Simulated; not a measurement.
# 79SiO₂–7BaO–7CaO–7Na₂O (mol %) glass: pair distribution functions

A 79SiO₂–7BaO–7CaO–7Na₂O (mol %) glass at 2.72 g/cm³. 166 atoms were melted at 4000 K with the pair potential of Pedone and co-workers (2006) and cooled to 300 K at 50 K/ps. After that the atoms were relaxed with PBE in the fixed cell. g(r) compares the number of pairs at each distance with that of a uniform spread of atoms, here smoothed by 0.09 Å. Other pairs aren't drawn.

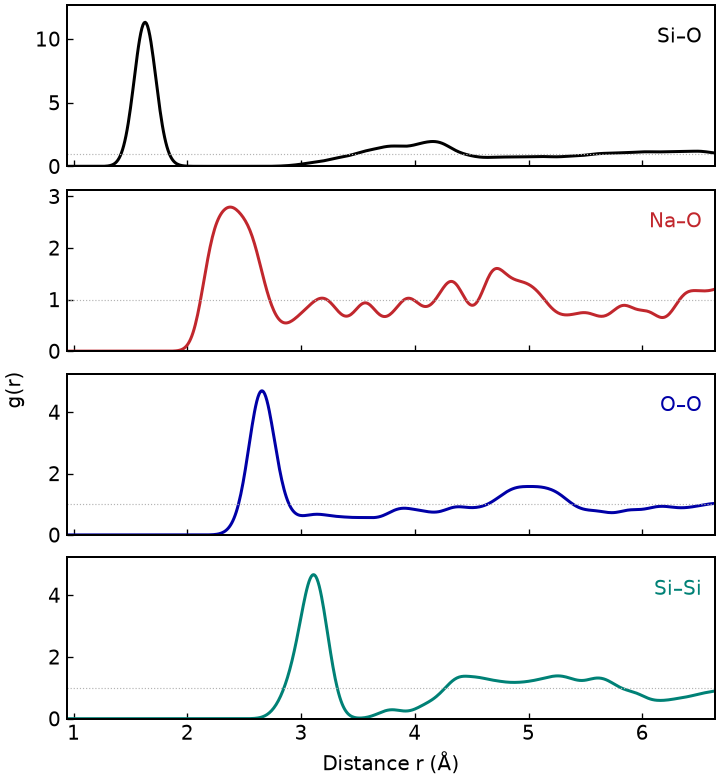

The Si–O bonds average 1.64 Å, with a spread of 0.03 Å, and no Si–O pair lies between 1.85 and 2.90 Å, so neighbours can be counted without a choice of cutoff: 4.02 for each Si atom on average. The first O–O peak is at 2.66 Å, 1.62 times the bond length; in a regular tetrahedron the edge is 1.63 times the distance from the centre to a corner. g(r) of Na–O peaks at 2.4 Å. The first shell has no sharp end: counted to 2.9 Å, a Na atom has 5.0 O neighbours on average, and 0.1 Å less or more makes that 4.8 or 5.2. Beyond 6.6 Å, half the width of the box, the cell's own copies would show.

Unless a measurement is named, the values are calculated.

Run time: 12 min on 4 threads of Arm Neoverse V2, shared host (relaxation of atoms, PBE, Ba2Na4Ca2Si23O52, 166 atoms, k-mesh 1×1×1, cutoff 420 eV).
